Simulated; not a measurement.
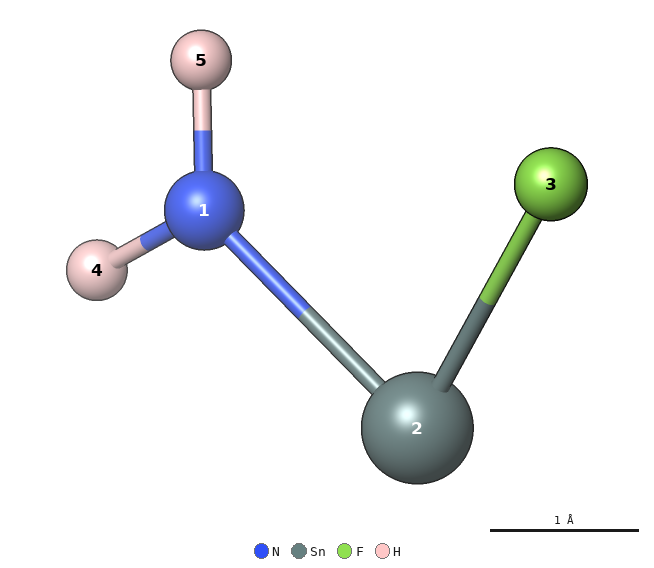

The picture comes from a calculation with the program.

Orthographic view. Atoms fade into the background with distance from the viewer. Geometry: atoms displaced at random (about 0.12 Å) from a stationary point of PBE0-D4.

Write a Z-matrix (Å, degrees) in the order of the atom numbers, with these reference atoms: 2 to 1; 3 to 2, 1; 4 to 1, 2, 3; 5 to 1, 4, 2.

```
N  
Sn   1   2.124
F    2   2.195   1    83.5
H    1   1.140   2   110.7   3   173.3
H    1   1.013   4   109.3   2   159.7
```

The PBE-D4/def2-TZVPP run behind this (5 atoms in its input) took 2.7 s of wall time on 2 threads (processor not recorded). The program was a development build.
